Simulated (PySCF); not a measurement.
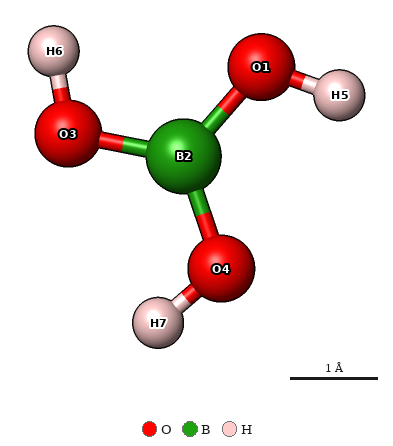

Fig. 1: The input geometry (ball-and-stick view, seen on its broad side; atoms are numbered from 1 in the order of the input). Bond lengths as drawn: B–O 1.36 Å and H–O 0.96 Å.

# Spin–spin coupling calculation of BH₃O₃

- system: BH₃O₃, SMILES OB(O)O
- method: B3LYP/pcJ-1 indirect spin-spin coupling, non-relativistic, gas phase (PySCF 2.14.0)

The geometry comes from this level: PBE0-D3(BJ)/def2-SVP. Figures and captions count atoms from 1; the log counts them from 0 in places.

Input:
```
{"job": {"xc": "B3LYP", "basis": "pcJ-1", "kind": "j"}, "charge": 0, "multiplicity": 1}
O     -0.017511     1.344811     0.291162
B     -0.079225    -0.010982     0.151883
O      0.938217    -0.792613     0.615149
O     -1.158702    -0.585783    -0.451668
H     -0.796781     1.771739    -0.076651
H      1.635768    -0.263126     1.013250
H     -1.080622    -1.544112    -0.477369
```

The first line tells a small driver script what to run in PySCF; the rest is the geometry in Å.

Machine: 1 CPU thread, shared host.

Run as:
```bash
OMP_NUM_THREADS=1 python <driver script> task.json out
```

The program's output:
```
coarse grid: 6208 points
cycle   1  E = -252.2520250238  dE =  6.064e-01  |g| = 1.110e+00  |ddm| = 2.021e+00
cycle   2  E = -252.0449714552  dE =  2.071e-01  |g| = 1.582e+00  |ddm| = 1.291e+00
cycle   3  E = -252.4573701504  dE = -4.124e-01  |g| = 4.160e-02  |ddm| = 7.712e-01
cycle   4  E = -252.4576565188  dE = -2.864e-04  |g| = 1.555e-02  |ddm| = 3.462e-02
cycle   5  E = -252.4577055662  dE = -4.905e-05  |g| = 2.616e-03  |ddm| = 1.248e-02
cycle   6  E = -252.4577067846  dE = -1.218e-06  |g| = 2.974e-04  |ddm| = 1.695e-03
final grid: 60952 points
cycle   7  E = -252.5119336039  dE = -1.489e-04  |g| = 2.960e-03  |ddm| = 9.923e-03
cycle   8  E = -252.5119333833  dE =  2.206e-07  |g| = 2.483e-03  |ddm| = 2.171e-03
cycle   9  E = -252.5119342309  dE = -8.477e-07  |g| = 9.233e-04  |ddm| = 1.499e-03
cycle  10  E = -252.5119343562  dE = -1.253e-07  |g| = 1.025e-04  |ddm| = 3.952e-04
cycle  11  E = -252.5119343580  dE = -1.776e-09  |g| = 3.591e-05  |ddm| = 7.400e-05
cycle  12  E = -252.5119343582  dE = -1.686e-10  |g| = 1.519e-05  |ddm| = 2.235e-05
```

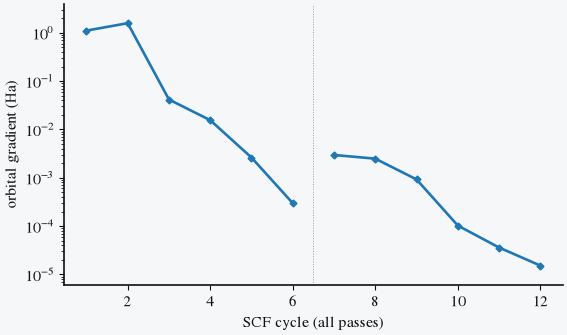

Fig. 2: Convergence of the self-consistent field: orbital gradient against the SCF cycle. The dotted line marks the change from a coarse to the final integration grid. The first 6 cycles use a coarse grid, the final grid takes over at cycle 7, and the field converges after 12 cycles in all.

```
converged SCF energy = -252.5119343582

Indirect spin-spin couplings (Hz)
  i      j    bonds     total        FC       PSO       DSO        SD
  0 O    1 B    1    -15.208   -19.246     4.364    -0.160    -0.166
  0 O    2 O    2     -1.168    -0.082    -1.357    -0.016     0.287
  0 O    3 O    2     -1.153    -0.071    -1.353    -0.016     0.287
  0 O    4 H    1    -85.534   -72.262   -12.548    -0.325    -0.400
  0 O    5 H    3     -0.258    -0.773     0.403    -0.051     0.163
  0 O    6 H    3     -0.707    -1.023    -0.195     0.456     0.055
  1 B    2 O    1    -15.206   -19.245     4.364    -0.160    -0.166
  1 B    3 O    1    -15.317   -19.355     4.365    -0.160    -0.166
  1 B    4 H    2     -3.752    -2.692    -0.313    -0.695    -0.052
  1 B    5 H    2     -3.756    -2.699    -0.310    -0.696    -0.051
  1 B    6 H    2     -3.696    -2.638    -0.306    -0.700    -0.052
  2 O    3 O    2     -1.139    -0.053    -1.356    -0.016     0.287
  2 O    4 H    3     -0.703    -1.020    -0.193     0.455     0.055
  2 O    5 H    1    -85.391   -72.122   -12.548    -0.325    -0.396
  2 O    6 H    3     -0.261    -0.777     0.404    -0.051     0.163
  3 O    4 H    3     -0.264    -0.779     0.404    -0.052     0.164
  3 O    5 H    3     -0.717    -1.033    -0.194     0.456     0.055
  3 O    6 H    1    -85.631   -72.365   -12.542    -0.325    -0.398
  4 H    5 H    4     -0.300     0.022     2.887    -3.184    -0.024
  4 H    6 H    4     -0.298     0.025     2.887    -3.185    -0.025
  5 H    6 H    4     -0.299     0.024     2.888    -3.186    -0.025
```

Key numbers:

- outcome: converged
- total energy: −252.511934 hartree
- HOMO: −8.93 eV
- LUMO: 0.73 eV
- dipole moment: 0.01 D
- wall time: 10 s
- peak memory: 0.55 GiB

Hardware: one thread of Arm Neoverse V1. The machine was shared with other jobs.
